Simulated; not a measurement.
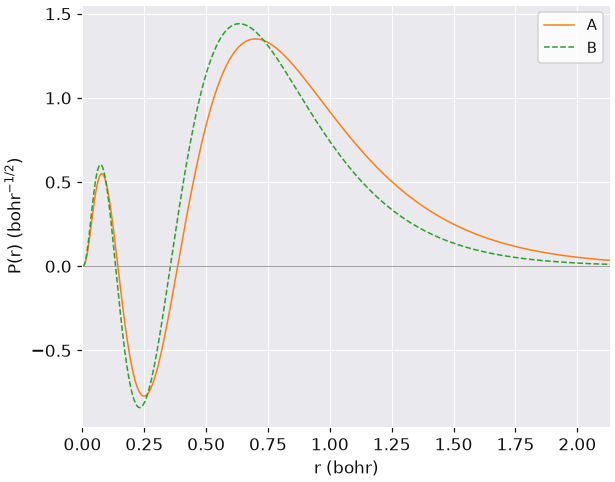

Two nuclei with the same 92 electrons, [Rn] 5f6 (high spin), were computed: Cf⁶⁺; Lr¹¹⁺. Theory: scalar-relativistic Kohn-Sham, PBE, spin-polarised, spherical densities, finite nucleus (computed with the in-house radial solver).

The plot shows P(r) = r R(r) of the 5d down orbital in both runs (large components where relativistic).

Assign A and B.

A is Cf⁶⁺ (⟨r⟩ = 0.762 bohr, eigenvalue −209.7 eV); B is Lr¹¹⁺ (⟨r⟩ = 0.679 bohr, eigenvalue −361.8 eV). The larger nuclear charge pulls the orbital in.

Run times: of two timed runs behind this, the shorter took 0.31 s of wall time and the longer 0.33 s, on one thread (processor not recorded).
